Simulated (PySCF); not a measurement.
## Atomic calculation, with input and output: Pt²⁺

System: Pt²⁺, configuration 1s2 2s2 2p6 3s2 3p6 3d10 4s2 4p6 4d10 4f14 5s2 5p6 5d8, multiplicity 3.
Method: unrestricted B3LYP, ANO-RCC-VTZP, spin-free X2C-1e, Gaussian nucleus (PySCF).

The program's output (extracts):
```
damping factor = 0
level_shift factor = 0
DIIS = <class 'pyscf.scf.diis.CDIIS'>
diis_start_cycle = 1
diis_space = 10
diis_damp = 0
SCF conv_tol = 1e-09
SCF conv_tol_grad = None
number electrons alpha = 39  beta = 37
XC functionals = B3LYP
    P. J. Stephens, F. J. Devlin, C. F. Chabalowski, and M. J. Frisch.,  J. Phys. Chem. 98, 11623 (1994)
cycle= 1 E= -18414.4688646383  delta_E= -0.0146  |g|= 0.216  |ddm|= 0.118
cycle= 2 E= -18414.467874538  delta_E= 0.00099  |g|= 0.222  |ddm|= 0.074
cycle= 3 E= -18414.4727579948  delta_E= -0.00488  |g|= 0.0102  |ddm|= 0.0451
cycle= 4 E= -18414.4727782111  delta_E= -2.02e-05  |g|= 0.000494  |ddm|= 0.00412
cycle= 5 E= -18414.4727782885  delta_E= -7.74e-08  |g|= 2.62e-05  |ddm|= 0.000293
cycle= 6 E= -18414.4727782888  delta_E= -2.84e-10  |g|= 1.66e-06  |ddm|= 1.95e-05
converged SCF energy = -18414.4727782888  <S^2> = 2.0009946  2S+1 = 3.000663
```

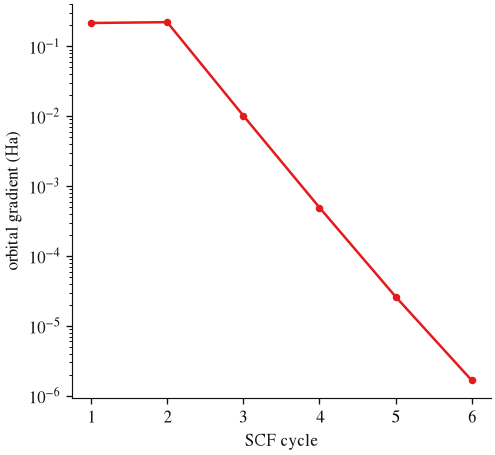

Fig. 1: Convergence: orbital gradient against the SCF cycle. The residual falls almost steadily, with no more than small rises or pauses. It goes from 0.22 to 1.7×10⁻⁶ in 6 steps.

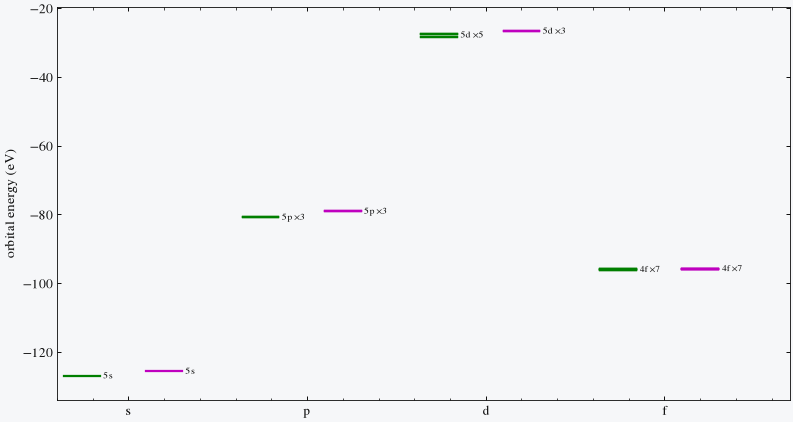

Fig. 2: Orbital energies of the mean field, from the top down to −127.0 eV, by angular momentum, α spin at the left of each column and β at the right; ×n counts the orbitals under one label. The highest filled orbital is 5d β at −26.7 eV, the lowest empty one d β at −23.1 eV.

The input:
```python
from pyscf import gto, scf, dft, mp, cc
import basis_set_exchange as bse
mol = gto.M(atom="Pt 0 0 0", charge=2, spin=2, symmetry="D2h",
            basis=gto.basis.parse(bse.get_basis("ANO-RCC-VTZP", elements=["Pt"], fmt="nwchem")),
            nucmod="G")
mf = dft.UKS(mol, xc="B3LYP").sfx2c1e()
mf.irrep_nelec = {'Ag': (11, 9), 'B1g': (3, 3), 'B2g': (3, 3), 'B3g': (3, 3), 'Au': (1, 1), 'B1u': (6, 6), 'B2u': (6, 6), 'B3u': (6, 6)}
mf.kernel()
```

The script is an equivalent of what the driver set up; the driver started from orbitals of its own, so the log can be shorter than this script's would be, and it computed the properties (radii, ⟨L²⟩, response) afterwards. It held the occupations shell by shell, which the script's counts by irreducible representation don't always enforce.

Key numbers:

```tsv
quantity	value
outcome	converged
total energy	−18414.4728 hartree
⟨S²⟩	2.001
⟨L²⟩	12.01
SCF iterations	6
hardware	1 CPU thread, shared host
CPU time	3 s (integrals apart)
```
